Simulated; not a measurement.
# Is the response still linear at 0.3 V/Å? 2H-WSSe bilayer, 3R (AB)

The dipole of a slab grows in proportion to a weak field along its normal. Does the weak-field slope carry to a strong field?

How it was computed: unnamed code, plane waves with PAW datasets (the program's set soft_2), PBE-D4; atoms held at their relaxed places, 18 Å of vacuum, dipole correction, cell area 8.97 Å², 18×18 k-points, smearing 0.02585 eV. Without field the slab has a gap of 1.07 eV.

| run | field (V/Å) | dipole (e·Å) |
| --- | --- | --- |
| run 1 | −0.05 | −0.09158 |
| run 2 | 0.00 | −0.06492 |
| run 3 | 0.05 | −0.03825 |
| run 4 | 0.10 | −0.01158 |
| run 5 | 0.30 | ? |

Q: Estimate the withheld value from the rows shown.

A least-squares line through the 4 rows shown has slope 0.533340 and intercept −0.064916; no row lies more than 0.00001 e·Å off it. A perfect conductor with that slope would be 180.95 × 0.53334 / 8.97 = 10.76 Å thick. At 0.30 it gives 0.533340 × 0.30 + (−0.064916) = 0.09509 e·Å, beyond the rows fitted. Rounding and scatter of the rows alone allow about ±0.00002 e·Å there.

The run itself gives 0.09528 e·Å: a miss of +0.00019 e·Å. That is under 1 % of the induced dipole, so the response is still linear.

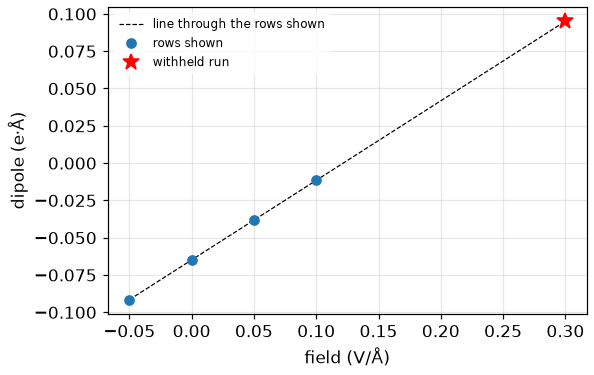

The fit and the withheld run.

**Limits.** Ions are held, so this is the electronic response. Of the series that stay linear within 1 %, this collection keeps about one in seven, and it keeps all that bend. Spin-orbit coupling is left out, which changes the bands of elements this heavy.

Measured cost of this study's runs, whether or not they are used above (WSeS, 6 atoms), all on 4 threads of Arm Neoverse V1, shared host:

| run | level | k-mesh | cutoff | runs | wall time |
| --- | --- | --- | --- | --- | --- |
| cell relaxation | PBE-D4 | 12×12×1 | 420 eV | 1 | 1.7 min |
| SCF, bands and DOS | PBE-D4 | 18×18×1 | 420 eV | 2 | 36 to 39 s each |
| SCF and bands | PBE-D4 | 18×18×1 | 420 eV | 4 | 25 to 26 s each |
| SCF | LDA | 6×6×1 | 420 eV | 2 | 3.7 s each |
| SCF | PBE | 6×6×1 | 420 eV | 2 | 3.6 s each |
| SCF | r2SCAN | 6×6×1 | 500 eV | 2 | 8.3 to 9.1 s each |
| SCF | HSE06 | 6×6×1 | 420 eV | 2 | 43 s each |
